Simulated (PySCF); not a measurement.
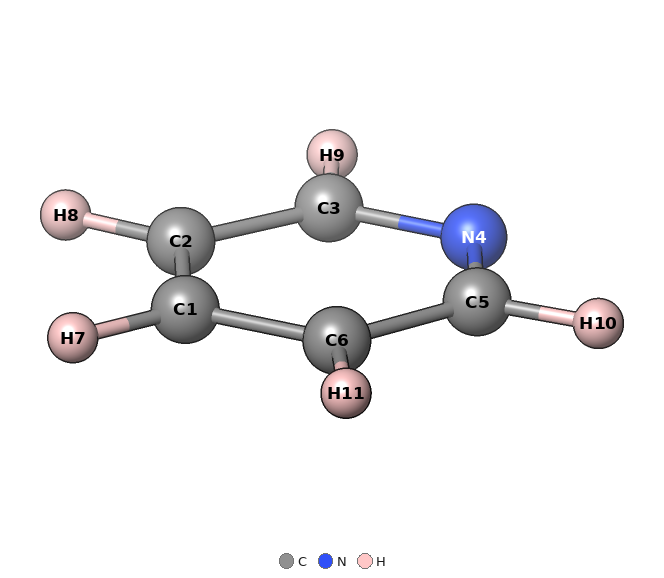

Depth is shown by fading: the farther an atom, the more it takes the colour of the background. Computed geometry: GFN2-xTB optimisation. No frequency run is at hand to confirm it as a minimum.

Question: How is the 6-membered ring C1–C2–C3–N4–C5–C6 puckered?

Answer: It is planar. The Cremer–Pople amplitude Q is 0.00 Å.

Question: Give the torsion angles round the ring, beginning with the bond from its second to its third atom.

Answer: 0°, 0°, 0°, 0°, 0°, 0°.

The PBE0/pcSseg-1 NMR shielding run behind this (11 atoms in its input) took 7.5 s on one thread (processor not recorded).
